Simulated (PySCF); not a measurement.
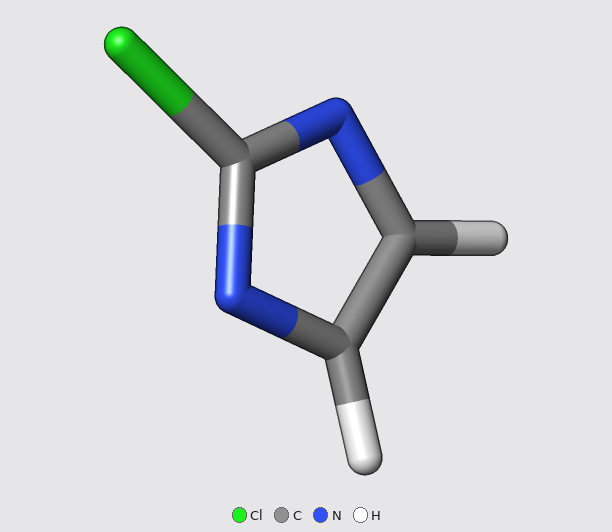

The species has charge −1 and is a spin singlet. Computed geometry: GFN2-xTB optimisation. No frequency run is at hand to confirm it as a minimum. Level of theory: PBE0/def2-SVPD, gas phase (PySCF 2.14.0).

What does the calculation give?

The species is C3H2ClN2(-) (`Clc1ncc[n-]1`).
- HOMO energy (Kohn–Sham orbital): −1.08 eV
- mean static polarisability: 68.4 bohr³

Run time: the TDDFT PBE0/def2-SVPD run behind this (8 atoms in its input) needed 15 s on one thread of Arm Neoverse V1, with a peak memory of 0.58 GiB. The host was shared, so the time is rough.
